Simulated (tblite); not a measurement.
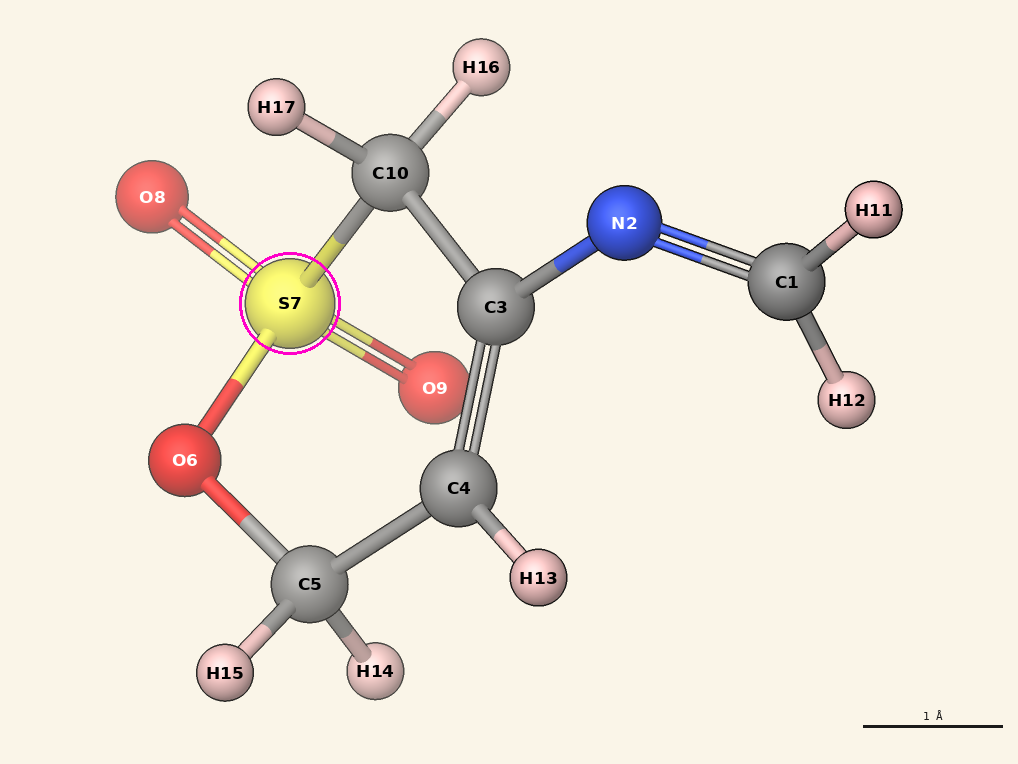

Orthographic view. Depth is shown by fading: the farther an atom, the more it takes the colour of the background. The geometry was computed by an optimisation with GFN2-xTB. A GFN2-xTB frequency run at this geometry shows a minimum.

Which atoms are bonded to the circled atom?

The circled atom is S7; it is bonded to O6, O8, O9, C10.

Which atom is nearest the viewer?

H11, 2.3 Å in front of the mean position.

Of N2 and C3, which is nearer the viewer?

N2; the bond to C3 points away from the viewer, so it looks shorter than its 1.39 Å.

Which two atoms are farthest apart in space?

O8 and H11, 6.94 Å.

Run time: the GFN2-xTB harmonic vibrations run behind this (17 atoms in its input) took 0.78 s (wall time) on one thread of Intel Xeon Platinum 8375C, with a peak memory of 0.18 GiB. The host was shared, so the time is rough.
